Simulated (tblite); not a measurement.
# AlPH6O3 (SMILES [OH][Al-]([OH])([OH])[PH3+]): GFN2-xTB

What is the electrostatic solvation energy at fixed shape (ddPCM, ε = 8.93) of AlPH6O3 at GFN2-xTB? Input form: a Python script.

Program for the calculation: tblite 0.8.0.

4 further runs of the same task are left out: 4 set aside as unsound or not needed.

## Step 1: The system as given

The species is AlPH6O3 (11 atoms), meant as a singlet with charge 0. SMILES: `[OH][Al-]([OH])([OH])[PH3+]`. The shape comes from GFN2-xTB, which is rough for such elements, and wasn't checked as a minimum. This is one conformer, not always the lowest.

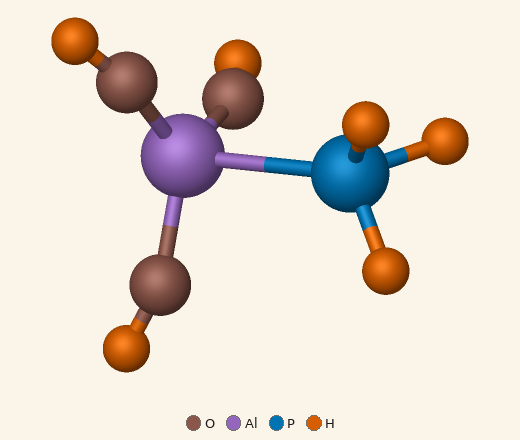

The structure, seen from a chosen angle (oxygen brown, aluminium purple, phosphorus blue, hydrogen orange).

## Step 2: A calculation of the kind “dissociation” at GFN2-xTB

Input file input.xyz:

```xyz
11

O     -1.261950     0.776510     1.266160
Al    -0.272700    -0.450570     0.733600
O      1.265440    -0.569490     1.357980
O     -0.922430    -1.745240    -0.079580
P      0.464040     0.765230    -1.259680
H     -1.886350     1.224520     1.811600
H      1.949610    -0.851270     1.941120
H     -1.398960    -2.537910    -0.258190
H     -0.021970     2.026200    -1.546880
H      1.794430     1.095900    -1.429150
H      0.290840     0.266130    -2.536980
```

Input file script.py:

```python
import json
import numpy as np
from tblite.interface import Calculator
from tblite.interface import symbols_to_numbers

symbols = list(map(str, np.loadtxt("input.xyz", skiprows=2, usecols=0, dtype=str, ndmin=1)))
numbers = np.array(symbols_to_numbers(symbols))
positions = np.loadtxt("input.xyz", skiprows=2, usecols=(1, 2, 3), ndmin=2) / 0.5291772

def run(atoms, charge, uhf):
    tb = Calculator("GFN2-xTB", numbers[atoms], positions[atoms], charge=charge, uhf=uhf)
    tb.set("verbosity", 0)
    return tb.singlepoint()

res = run(list(range(len(numbers))), 0, 0)
a, b = [0, 1, 2, 4, 5, 6, 8, 9, 10], [3, 7]  # atoms on either side of the bond
channels = [[0, 1, 0, 1], [1, 0, -1, 0], [-1, 0, 1, 0]]  # charge and unpaired electrons of a, then of b
print(f"whole molecule: E = {res.get('energy'):.8f} Eh")
print("fragment a:", " ".join(symbols[i] for i in a), "  fragment b:", " ".join(symbols[i] for i in b))
de = []
for qa, na, qb, nb in channels:
    ea, eb = run(a, qa, na).get("energy"), run(b, qb, nb).get("energy")
    de.append(float(ea + eb - res.get("energy")))
    print(f"a({qa:+d}, {na}) + b({qb:+d}, {nb}): E(a) = {ea:.6f}, E(b) = {eb:.6f} Eh, snapping energy {de[-1] * 627.5095:.3f} kcal/mol")
out = {k: np.asarray(res.get(k)).tolist() for k in ("energy", "gradient", "charges", "dipole", "orbital-energies", "orbital-occupations")}
out.update(symbols=symbols, positions=(positions * 0.529177210903).tolist(), snap=de)
json.dump(out, open("results.json", "w"))
```

Command:

```sh
$ python script.py
```

Standard output:

```text
whole molecule: E = -19.02404061 Eh
fragment a: O Al O P H H H H H   fragment b: O H
a(+0, 1) + b(+0, 1): E(a) = -14.319070, E(b) = -4.427980 Eh, snapping energy 173.814 kcal/mol
a(+1, 0) + b(-1, 0): E(a) = -13.932872, E(b) = -4.680563 Eh, snapping energy 257.658 kcal/mol
a(-1, 0) + b(+1, 0): E(a) = -14.441941, E(b) = -3.685406 Eh, snapping energy 562.683 kcal/mol
```

Run time: 0.41 s. Hardware: 1 thread of Intel Xeon at 2.50GHz (Skylake/Cascade Lake), shared host; peak memory 0.069 GiB.

## Step 3: A calculation of the kind “dissociation” at GFN2-xTB (ddPCM ε = 8.93)

Input file run.py:

```python
import json
import numpy as np
from tblite.interface import Calculator

symbols = ["O", "Al", "O", "O", "P", "H", "H", "H", "H", "H", "H"]
numbers = np.array([8, 13, 8, 8, 15, 1, 1, 1, 1, 1, 1])
positions = np.array([  # bohr
    [-2.384740, 1.467391, 2.392696],
    [-0.515328, -0.851454, 1.386303],
    [2.391335, -1.076180, 2.566210],
    [-1.743140, -3.298026, -0.150384],
    [0.876909, 1.446075, -2.380450],
    [-3.564685, 2.314007, 3.423428],
    [3.684229, -1.608667, 3.668185],
    [-2.643651, -4.795955, -0.487908],
    [-0.041517, 3.828963, -2.923180],
    [3.390981, 2.070951, -2.700702],
    [0.549608, 0.502913, -4.794197],
])

def run(atoms, charge, uhf):
    tb = Calculator("GFN2-xTB", numbers[atoms], positions[atoms], charge=charge, uhf=uhf)
    tb.set("verbosity", 0)
    tb.add("ddX-solvation", 8.93, "pcm")
    return tb.singlepoint()

sp = run(list(range(len(numbers))), 0, 0)
a, b = [1, 2, 3, 4, 6, 7, 8, 9, 10], [0, 5]  # atoms on either side of the bond
channels = [[0, 1, 0, 1], [1, 0, -1, 0], [-1, 0, 1, 0]]  # charge and unpaired electrons of a, then of b
print(f"whole molecule: E = {sp.get('energy'):.8f} Eh")
print("fragment a:", " ".join(symbols[i] for i in a), "  fragment b:", " ".join(symbols[i] for i in b))
de = []
for qa, na, qb, nb in channels:
    ea, eb = run(a, qa, na).get("energy"), run(b, qb, nb).get("energy")
    de.append(float(ea + eb - sp.get("energy")))
    print(f"a({qa:+d}, {na}) + b({qb:+d}, {nb}): E(a) = {ea:.6f}, E(b) = {eb:.6f} Eh, snapping energy {de[-1] * 2625.4996:.3f} kJ/mol")
out = {k: np.asarray(sp.get(k)).tolist() for k in ("energy", "gradient", "charges", "dipole", "orbital-energies", "orbital-occupations")}
out.update(symbols=symbols, positions=(positions * 0.529177210903).tolist(), snap=de)
json.dump(out, open("results.json", "w"))
```

Command:

```sh
$ python run.py
```

Standard output:

```text
whole molecule: E = -19.03443662 Eh
fragment a: Al O O P H H H H H   fragment b: O H
a(+0, 1) + b(+0, 1): E(a) = -14.326307, E(b) = -4.432164 Eh, snapping energy 724.547 kJ/mol
a(+1, 0) + b(-1, 0): E(a) = -14.016004, E(b) = -4.815522 Eh, snapping energy 532.740 kJ/mol
a(-1, 0) + b(+1, 0): E(a) = -14.538228, E(b) = -3.822709 Eh, snapping energy 1768.273 kJ/mol
```

Run time: 7.2 s. Hardware: 1 thread of Intel Xeon at 2.50GHz (Skylake/Cascade Lake), shared host; peak memory 0.069 GiB.

## Step 4: Summary of results

At GFN2-xTB:

| quantity | value |
| --- | --- |
| gas phase: total energy | -19.02404 Eh |
| gas phase: dipole moment | 1.94 D |
| gas phase: HOMO energy | -10.78 eV |
| gas phase: LUMO energy | -5.46 eV |
| gas phase: HOMO–LUMO gap | 5.32 eV |
| gas phase: largest force on an atom | 0.022 eV/Å |
| ddPCM, ε = 8.93: total energy | -19.03444 Eh |
| ddPCM, ε = 8.93: dipole moment | 2.51 D |
| ddPCM, ε = 8.93: HOMO energy | -11.20 eV |
| ddPCM, ε = 8.93: LUMO energy | -5.29 eV |
| ddPCM, ε = 8.93: HOMO–LUMO gap | 5.90 eV |
| ddPCM, ε = 8.93: largest force on an atom | 0.391 eV/Å |
| energy change from gas to solvent at fixed shape | -0.283 eV |

**Reading.** The solvent model (ddPCM, ε = 8.93) lowers the energy by 0.28 eV (−6.5 kcal/mol) at the same shape. It holds the electrostatic part alone, without cavity or dispersion terms. The largest force (ddPCM, ε = 8.93) is 0.39 eV/Å: the shape isn't a stationary point for this species at this level.
